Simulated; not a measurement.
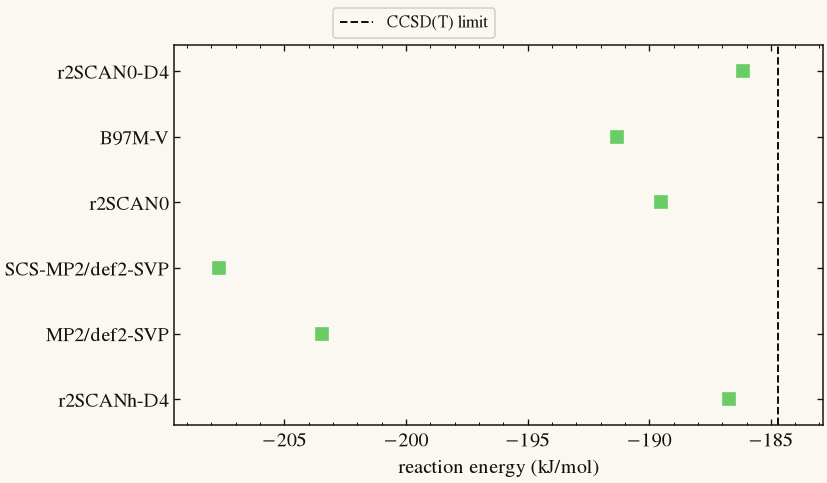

Electronic reaction energy of AlSi₂NH₇Cl ([SiH3][NH][AlH][SiH2]Cl) + HF (F) → AlSiNH₅F ([F][AlH][NH][SiH3]) + SiH₃Cl ([SiH3]Cl) (SMILES in brackets) at several levels (functionals in def2-TZVPP unless a basis is named), isolated molecules at PBE0-D4 triple-zeta geometries, minima by their frequencies, no zero-point or thermal terms. The line is frozen-core CCSD(T) at the basis limit (MP2 extrapolated from triple and quadruple zeta, plus CCSD(T) less MP2 in a smaller set). No dispersion term is added to r2SCAN0. The distance of SCS-MP2/def2-SVP and MP2/def2-SVP to the limit includes basis error.

Q: Which level comes closest to the line (CCSD(T) limit), and which misses most?

A: Closest r2SCAN0-D4 (−186.1 kJ/mol), against −184.7 kJ/mol; farthest SCS-MP2/def2-SVP (−207.7 kJ/mol).

Q: Give the values.

A:
```csv
level,kJ/mol,less CCSD(T) limit
r2SCAN0-D4,−186.1,−1.5
B97M-V,−191.3,−6.6
r2SCAN0,−189.5,−4.8
SCS-MP2/def2-SVP,−207.7,−23.0
MP2/def2-SVP,−203.5,−18.8
r2SCANh-D4,−186.7,−2.0
CCSD(T) limit,−184.7,0.0
```

Note: one conformer of each flexible molecule.
